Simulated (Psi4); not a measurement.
## Run report: CH₃F₂Si, single-point calculation

CH₃F₂Si, multiplicity 2, computed with BP86/def2-SVP, UKS (Psi4 1.11).

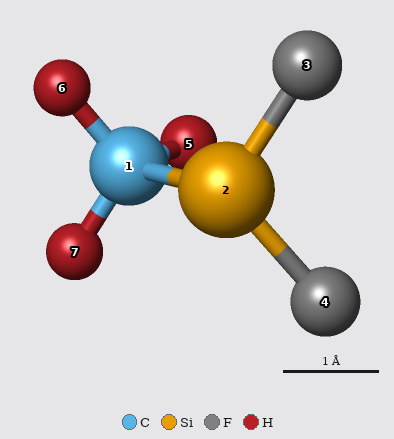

**Figure 1.** The input geometry (ball-and-stick view, seen at a tilt; atoms are numbered from 1 in the order of the input).

## Key numbers

| quantity | value |
| --- | --- |
| outcome | converged |
| total energy | −528.902678 hartree |
| basis functions | 75 |
| ⟨S²⟩ | 0.751 |
| dipole moment | 1.97 D |
| hardware | 1 thread of AMD EPYC (Zen 3), 32 GiB of memory available, shared host |
| wall time | 6.6 s |
| peak memory | 0.48 GiB |

## The input (ch3f2si.inp)
```
memory 1600 MB

molecule {
  0 2
  C
  Si 1 1.839778
  F 2 1.590624 1 109.83062
  F 2 1.59065 3 106.78544 1 119.04075
  H 1 1.092467 2 110.74067 3 58.64165
  H 1 1.092684 5 108.34116 2 121.40468
  H 1 1.092678 5 108.33495 6 117.19376
  symmetry c1
}

set globals {
  basis     def2-SVP
  reference uks
}

e, wfn = energy("bp86", return_wfn=True)
```

Command:
```bash
psi4 ch3f2si.inp ch3f2si.out -n 1
```

## Log
```
Psi4 1.11 release

   => Loading Basis Set <=

    Name: DEF2-SVP
    Role: ORBITAL
    Keyword: BASIS

         ---------------------------------------------------------
                                   SCF
                              UKS Reference
                        1 Threads,   1525 MiB Core
         ---------------------------------------------------------

  ==> Geometry <==

    Molecular point group: c1
    Full point group: C1

    Geometry (in Angstrom), charge = 0, multiplicity = 2:

       Center              X                  Y                   Z               Mass
    ------------   -----------------  -----------------  -----------------  -----------------
         C            0.312247859004     0.190759337419    -1.737301454094    12.000000000000
         SI           0.312247859004     0.190759337419     0.102476545906    27.976926534650
         F            0.312247859004    -1.305540033225     0.642080940613    18.998403162730
         F           -1.019164976795     0.873665024496     0.642057036405    18.998403162730
         H           -0.560183852951    -0.340905147318    -2.124186359116     1.007825032230
         H            1.210939674964    -0.298236991773    -2.120960070340     1.007825032230
         H            0.289473539329     1.213610420225    -2.120970848820     1.007825032230

  Running in c1 symmetry.

  Rotational constants: A =      0.23690  B =      0.21164  C =      0.12436 [cm^-1]
  Rotational constants: A =   7102.05389  B =   6344.77226  C =   3728.29083 [MHz]
  Nuclear repulsion =  172.567506733731420

  Charge       = 0
  Multiplicity = 2
  Electrons    = 41
  Nalpha       = 21
  Nbeta        = 20

  ==> Algorithm <==

  SCF Algorithm Type is DF.
  DIIS enabled.
  MOM disabled.
  Fractional occupation disabled.
  Guess Type is SAD.
  Energy threshold   = 1.00e-06
  Density threshold  = 1.00e-06
  Integral threshold = 1.00e-12

  ==> Primary Basis <==

  Basis Set: DEF2-SVP
    Blend: DEF2-SVP
    Number of shells: 35
    Number of basis functions: 75
    Number of Cartesian functions: 79
    Spherical Harmonics?: true
    Max angular momentum: 2

  ==> DFT Potential <==

   => LibXC <=

    Version 7.1.2

   => Composite Functional: BP86 <=

    BP86 GGA Exchange-Correlation Functional

    Deriv               =              1
    GGA                 =           TRUE
    Meta                =          FALSE

    Exchange Hybrid     =          FALSE
    MP2 Hybrid          =          FALSE

   => Exchange Functionals <=

    1.0000     XC_GGA_X_B88

   => Correlation Functionals <=

    1.0000     XC_GGA_C_P86

   => LibXC Density Thresholds  <==

    XC_GGA_C_P86:  1.00E-15
    XC_GGA_X_B88:  1.00E-15

   => Molecular Quadrature <=

    Radial Scheme          =       TREUTLER
    Pruning Scheme         =           NONE
    Nuclear Scheme         =       TREUTLER

    Blocking Scheme        =         OCTREE
    BS radius alpha        =              1
    Pruning alpha          =              1
    Radial Points          =             75
    Spherical Points       =            302
    Total Points           =         151616
    Total Blocks           =           1194
    Max Points             =            256
    Max Functions          =             74
    Weights Tolerance      =       1.00E-15

   => Loading Basis Set <=

    Name: (DEF2-SVP AUX)
    Role: JKFIT
    Keyword: DF_BASIS_SCF

  ==> Integral Setup <==

  DFHelper Memory: AOs need 0.020 GiB; user supplied 0.866 GiB.
  SCF_SUBTYPE=INCORE selected. In-core MEM_DF algorithm will be used.
  Using in-core AOs.

  ==> MemDFJK: Density-Fitted J/K Matrices <==

    J tasked:                   Yes
    K tasked:                    No
    wK tasked:                   No
    Memory [MiB]:               886
    Algorithm:                 Core
    Schwarz Cutoff:           1E-12
    Mask sparsity (%):       0.6400
    Fitting Condition:        1E-10

   => Auxiliary Basis Set <=

  Basis Set: (DEF2-SVP AUX)
    Blend: DEF2-UNIVERSAL-JKFIT
    Number of shells: 131
    Number of basis functions: 411
    Number of Cartesian functions: 490
    Spherical Harmonics?: true
    Max angular momentum: 4

  Cached 100.0% of DFT collocation blocks in 0.252 [GiB].

  Minimum eigenvalue in the overlap matrix is 1.2358368635E-02.
  Reciprocal condition number of the overlap matrix is 2.3814555399E-03.
    Using symmetric orthogonalization.

  ==> Pre-Iterations <==

  SCF Guess: Superposition of Atomic Densities via on-the-fly atomic UHF (no occupation information).

   -------------------------
    Irrep   Nso     Nmo
   -------------------------
     A         75      75
   -------------------------
    Total      75      75
   -------------------------

  ==> Iterations <==

                           Total Energy        Delta E     RMS |[F,P]|

   @DF-UKS iter SAD:  -528.46599610766089   -5.28466e+02   0.00000e+00
   @DF-UKS iter   1:  -528.54679704046850   -8.08009e-02   1.16179e-02 ADIIS/DIIS
   @DF-UKS iter   2:  -528.06391780931676    4.82879e-01   1.64400e-02 ADIIS/DIIS
   @DF-UKS iter   3:  -528.89835894154226   -8.34441e-01   1.20702e-03 ADIIS/DIIS
   @DF-UKS iter   4:  -528.90042599135938   -2.06705e-03   9.64398e-04 ADIIS/DIIS
   @DF-UKS iter   5:  -528.90246596873283   -2.03998e-03   2.85086e-04 ADIIS/DIIS
   @DF-UKS iter   6:  -528.90267444255494   -2.08474e-04   3.34789e-05 DIIS
   @DF-UKS iter   7:  -528.90267819982057   -3.75727e-06   8.21021e-06 DIIS
   @DF-UKS iter   8:  -528.90267841432319   -2.14503e-07   1.21522e-06 DIIS
   @DF-UKS iter   9:  -528.90267842898515   -1.46620e-08   3.77667e-07 DIIS
  Energy and wave function converged.

  ==> Post-Iterations <==

   Electrons on quadrature grid:
      Nalpha   =   20.9999635747 ; deviation = -3.643e-05
      Nbeta    =   19.9999640237 ; deviation = -3.598e-05
      Ntotal   =   40.9999275984 ; deviation = -7.240e-05

   @Spin Contamination Metric:   1.105914256E-03
   @S^2 Expected:                7.500000000E-01
   @S^2 Observed:                7.511059143E-01
   @S   Expected:                5.000000000E-01
   @S   Observed:                5.000000000E-01

    Orbital Energies [Eh]
    ---------------------

    Alpha Occupied:

       1A    -65.515717     2A    -24.283490     3A    -24.283399
       4A     -9.921503     5A     -5.123221     6A     -3.539682
       7A     -3.538932     8A     -3.535773     9A     -1.081667
      10A     -1.062389    11A     -0.655115    12A     -0.492423
      13A     -0.433054    14A     -0.408725    15A     -0.404373
      16A     -0.387461    17A     -0.378147    18A     -0.365429
      19A     -0.352229    20A     -0.332967    21A     -0.183858

    Alpha Virtual:

      22A      0.023318    23A      0.036938    24A      0.040987
      25A      0.093183    26A      0.099988    27A      0.136128
      28A      0.183903    29A      0.337127    30A      0.360579
      31A      0.361265    32A      0.385297    33A      0.393778
      34A      0.455065    35A      0.512480    36A      0.560238
      37A      0.563183    38A      0.603984    39A      0.609612
      40A      0.616801    41A      0.749269    42A      0.756840
      43A      0.829808    44A      1.121477    45A      1.121830
      46A      1.129749    47A      1.149371    48A      1.173294
      49A      1.237773    50A      1.241314    51A      1.279042
      52A      1.443400    53A      1.534248    54A      1.667989
      55A      1.673747    56A      1.701014    57A      1.774156
      58A      1.859878    59A      1.861672    60A      2.146401
      61A      2.329641    62A      2.333964    63A      2.589313
      64A      2.806349    65A      2.808289    66A      2.940641
      67A      2.954710    68A      2.958366    69A      2.962466
      70A      2.969575    71A      3.049754    72A      3.072221
      73A      3.173580    74A      3.373736    75A      3.492435

    Beta Occupied:

       1A    -65.513242     2A    -24.281469     3A    -24.281379
       4A     -9.919350     5A     -5.120102     6A     -3.537293
       7A     -3.534455     8A     -3.531274     9A     -1.077879
      10A     -1.058635    11A     -0.650640    12A     -0.485062
      13A     -0.429046    14A     -0.401110    15A     -0.400040
      16A     -0.384944    17A     -0.373850    18A     -0.360562
      19A     -0.350637    20A     -0.323897

    Beta Virtual:

      21A     -0.117287    22A      0.043145    23A      0.043933
      24A      0.055979    25A      0.096331    26A      0.104448
      27A      0.151130    28A      0.203735    29A      0.358923
      30A      0.374360    31A      0.376933    32A      0.393544
      33A      0.413400    34A      0.468714    35A      0.551578
      36A      0.578648    37A      0.579934    38A      0.606208
      39A      0.612966    40A      0.626774    41A      0.758538
      42A      0.766886    43A      0.840639    44A      1.123334
      45A      1.125240    46A      1.137243    47A      1.155757
      48A      1.176573    49A      1.241311    50A      1.243932
      51A      1.284996    52A      1.444069    53A      1.538851
      54A      1.669891    55A      1.674705    56A      1.704631
      57A      1.778870    58A      1.864017    59A      1.867653
      60A      2.151972    61A      2.333436    62A      2.338587
      63A      2.592716    64A      2.810425    65A      2.810902
      66A      2.943016    67A      2.957310    68A      2.962219
      69A      2.966333    70A      2.972471    71A      3.054461
      72A      3.078222    73A      3.177003    74A      3.378313
      75A      3.497431

    Final Occupation by Irrep:
              A
    DOCC [    20 ]
    SOCC [     1 ]
    NA   [    21 ]
    NB   [    20 ]

  @DF-UKS Final Energy:  -528.90267842898515

   => Energetics <=

    Nuclear Repulsion Energy =            172.5675067337314204
    One-Electron Energy =               -1076.0617317255941998
    Two-Electron Energy =                 423.0769832567178810
    DFT Exchange-Correlation Energy =     -48.4854366938402208
    Empirical Dispersion Energy =           0.0000000000000000
    VV10 Nonlocal Energy =                  0.0000000000000000
    Total Energy =                       -528.9026784289851548

  UHF NO Occupations:
  HONO-2 :   19  A 1.9999128
  HONO-1 :   20  A 1.9996586
  HONO-0 :   21  A 1.0000000
  LUNO+0 :   22  A 0.0003414
  LUNO+1 :   23  A 0.0000872
  LUNO+2 :   24  A 0.0000841
  LUNO+3 :   25  A 0.0000123

Computation Completed

Properties will be evaluated at   0.000000,   0.000000,   0.000000 [a0]

Properties computed using the SCF density matrix

 Multipole Moments:

 ------------------------------------------------------------------------------------
     Multipole            Electronic (a.u.)      Nuclear  (a.u.)        Total (a.u.)
 ------------------------------------------------------------------------------------

 L = 1.  Multiply by 2.5417464519 to convert [e a0] to [Debye]
 Dipole X            :         -1.2798852            1.5551170            0.2752318
 Dipole Y            :         -0.7819700            0.9501164            0.1681464
 Dipole Z            :          6.4707176           -7.1772036           -0.7064859
 Magnitude           :                                                    0.7766261

 ------------------------------------------------------------------------------------

	total time  =          5 seconds =       0.08 minutes

    Psi4 run time: 0:00:05.21
```
